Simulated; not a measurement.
# Calculations on TiSiH$_{3}$Cl$_{2}$F$_{2}$

**1. Relaxation**

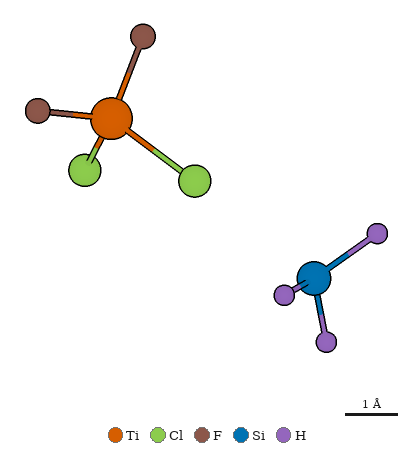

TiSiH$_{3}$Cl$_{2}$F$_{2}$ (multiplicity 2), before the relaxation. The picture is a ball-and-stick view, seen from a free direction.

The run was meant to prepare an end point of a later path (reaction) calculation, from a guessed geometry; whether the relaxed structure still is that end point isn't judged here.

Computed with UKS PBE/def2-SVP.

Input file:
```yaml
crystal:
  periodic: [false, false, false]
  atoms:
    - { symbol: Ti, position_ang: [-0.009284, -0.016581, -0.226573] }
    - { symbol: Cl, position_ang: [0.038009, 0.066565, 2.097932] }
    - { symbol: F, position_ang: [1.616233, -0.02019, -0.831085] }
    - { symbol: F, position_ang: [-0.824745, 1.389273, -0.831855] }
    - { symbol: Cl, position_ang: [-1.04695, -1.814075, -0.920764] }
    - { symbol: Si, position_ang: [-0.008623, -0.015449, 5.424798] }
    - { symbol: H, position_ang: [-0.783927, -1.222177, 5.874433] }
    - { symbol: H, position_ang: [1.433452, -0.07814, 5.845018] }
    - { symbol: H, position_ang: [-0.666663, 1.270174, 5.842295] }
magnetization:
  spin_polarized: true
  initial_magnetization: 1
basis:
  gaussian: { orbitals: def2-SVP }
hamiltonian:
  xc: pbe
relax:
  f_tol: 0.03
  max_steps: 50
output:
  orbitals: {}
```

Launched with:
```bash
dft run input.yaml --threads 4 --pin off --max-ram 5120MiB --backend cpu --events-out ev --progress --plain --runs-dir out
```

### Predict the outcome.

The atom that moves furthest after the best rigid fit is Cl5 (3.22 Å). Largest moves by element: Cl 3.22 Å, H 1.51 Å, Si 1.30 Å, Ti 0.80 Å, F 0.70 Å. Near-neighbour distances that change, for instance: Cl5–Si6 6.677 → 2.196 Å, Ti1–Cl5 2.189 → 2.497 Å, Cl2–Si6 3.328 → 3.196 Å, Ti1–Cl2 2.326 → 2.292 Å. New bonds form, among them: Cl5–Si6 (6.68 → 2.20 Å). Among the angles between lasting bonds that change: Cl2–Ti1–Cl5 110.8° → 88.4°, F3–Ti1–F4 108.7° → 121.5°, H8–Si6–H9 112.2° → 116.4°. Over 29 geometry steps the energy falls by 57.7 kJ/mol. Largest force component: 1.3 eV/Å at the start, 0.013 eV/Å at the end. The forces were under the threshold at step 5 (counted from 0), but the run went on from there.

Final geometry:

```xyz
9

Ti    0.1766    0.2924    0.4867
Cl    0.9795    1.6240    2.1706
F     1.4742   -0.5361   -0.3733
F    -1.1596    1.0545   -0.3754
Cl   -0.7481   -1.2352    2.2319
Si   -0.2790   -0.4669    4.2349
H    -0.9280   -1.5432    5.0532
H     1.1996   -0.4711    4.4204
H    -0.9678    0.8408    4.4252
```

The end point in the same view:

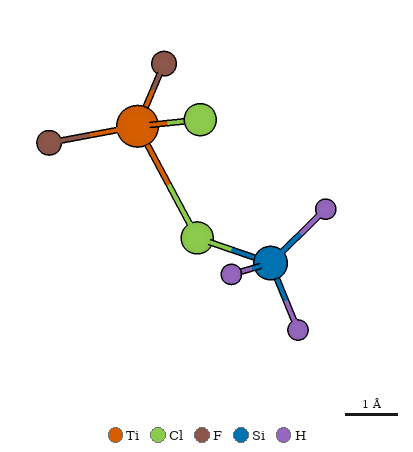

Limits of the set-up: the start holds two separate molecules, 3.3 Å apart at their closest, whose relative position is a soft coordinate and is computed without a dispersion correction.

**2. Relaxation**

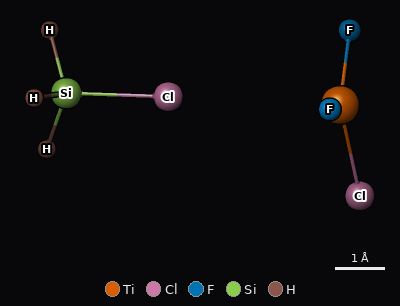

This is the input geometry for a relaxation of TiSiH₃Cl₂F₂ (multiplicity 2). Style: ball-and-stick. Shown at a tilt.

The run was meant to prepare an end point of a later path (reaction) calculation, from a guessed geometry; whether the relaxed structure still is that end point isn't judged here.

Level of theory: UKS PBE/def2-SVP.

The input:
```yaml
crystal:
  periodic: [false, false, false]
  atoms:
    - { symbol: Ti, position_ang: [-0.010264, -0.018555, -0.562137] }
    - { symbol: Cl, position_ang: [0.01012, 0.017879, 3.003282] }
    - { symbol: F, position_ang: [1.750036, -0.049727, -0.589446] }
    - { symbol: F, position_ang: [-0.917383, 1.490323, -0.590426] }
    - { symbol: Cl, position_ang: [-1.104222, -1.913308, -0.889905] }
    - { symbol: Si, position_ang: [0.005604, 0.009642, 5.122883] }
    - { symbol: H, position_ang: [-0.762782, -1.187338, 5.587931] }
    - { symbol: H, position_ang: [1.423605, -0.059592, 5.595681] }
    - { symbol: H, position_ang: [-0.647213, 1.270076, 5.596337] }
magnetization:
  spin_polarized: true
  initial_magnetization: 1
basis:
  gaussian: { orbitals: def2-SVP }
hamiltonian:
  xc: pbe
relax:
  f_tol: 0.03
  max_steps: 50
```

Command:
```bash
dft run input.yaml --threads 4 --pin off --max-ram 5120MiB --backend cpu --events-out ev --progress --plain --runs-dir out
```

Q: Where does the relaxation end?

A: F3 moves most after the best rigid fit: 2.35 Å. By element the largest moves are F 2.35 Å, H 1.96 Å, Cl 1.55 Å, Ti 1.17 Å, Si 0.85 Å. Some distances before and after: Ti1–Cl2 3.566 → 2.646 Å, Ti1–F3 1.761 → 1.808 Å, Cl2–Si6 2.120 → 2.155 Å, Ti1–Cl5 2.212 → 2.223 Å. New bonds form, among them: Ti1–Cl2 (3.57 → 2.65 Å). Among the angles between lasting bonds that change: F3–Ti1–Cl5 118.5° → 111.6°, Cl2–Si6–H7 108.4° → 102.2°, F4–Ti1–Cl5 118.5° → 114.0°. After 35 accepted moves (38 points after the start) the energy has fallen by 7.07 kcal/mol. Largest force component: 0.41 eV/Å at the start, 0.018 eV/Å at the end. The line search rejected the trial steps at points 7, 27, 33 of the run, counted from 0. The forces were under the threshold at step 5 (counted from 0), but the run went on from there.

Final geometry:

```xyz
9

Ti   -0.2300   -0.0762    0.5873
Cl   -1.4354   -0.5393    2.8966
F     1.1855    0.1794    1.6827
F    -1.3562    1.1985    0.1363
Cl    0.2583   -1.4769   -1.0686
Si    0.1298   -0.0033    4.2782
H    -0.5533   -0.1524    5.6031
H     1.2400   -0.9870    4.1325
H     0.5089    1.4167    4.0262
```

The end point in the same view:

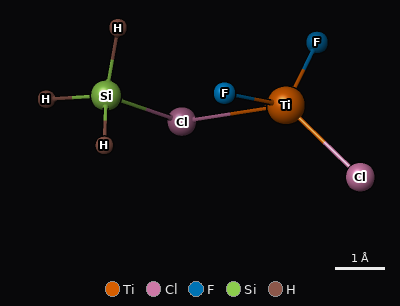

Limits of the set-up: the start holds two separate molecules, 3.6 Å apart at their closest, whose relative position is a soft coordinate and is computed without a dispersion correction.

**3. Path**

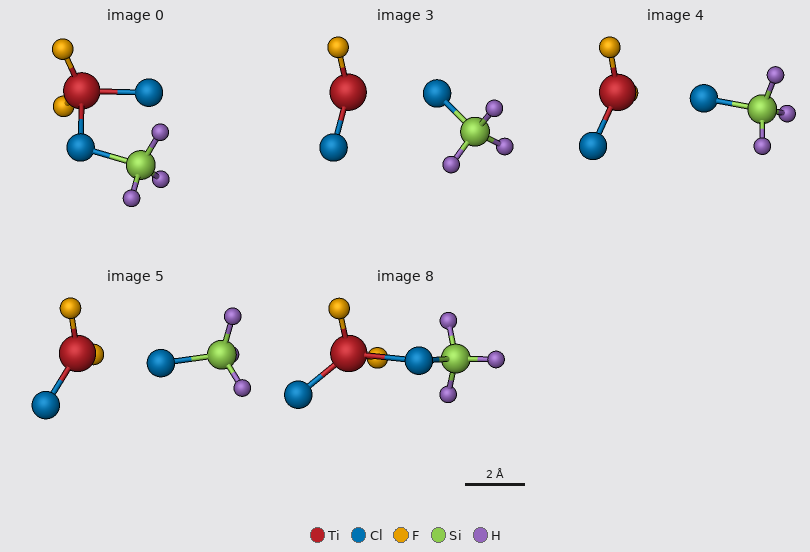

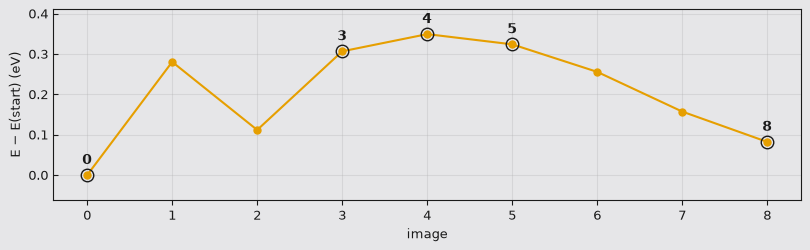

NEB run on TiSiH3Cl2F2 (multiplicity 2). Images are numbered from 0 (start) to 8 (end). A ball-and-stick model, seen from a free direction.

All numbers below come from UKS PBE/def2-SVP. Set-up: 7 movable images; climbing image; force threshold 0.03 eV/Å; iteration limit 60; starting path through a guess of the saddle point.

Read off the barrier and say what moves.

The energy climbs by 0.35 eV to image 4 and then falls by 0.27 eV, so the end point sits at +0.08 eV. The profile has 2 maxima (images 1, 4) with a dip at image 2 (+0.11 eV), so the process runs in steps. The path has more than one stage, and so few images may leave a stage unresolved. Breaking: Cl–Si (2.20 → 5.55 Å). Forming: Cl–Si (3.20 → 2.16 Å). The band converged in 28 iterations. The largest component of the band force went from 9.2 to 0.021 eV/Å. The climbing image converged on the top of the path. Its vibrational analysis gives no imaginary modes over 30i cm⁻¹, so it isn't confirmed as a transition state.

Wall times: PBE/def2-SVP vibrational analysis, 98 s; PBE/def2-SVP relaxation (2 runs, 9 atoms), 1.8 to 2.7 min each; PBE/def2-SVP path search (9 atoms), 13 min. They ran on 4 threads of Arm Neoverse V1. The times give a sense of scale, and aren't a controlled comparison. The hosts were shared with other jobs. The program was a development build.
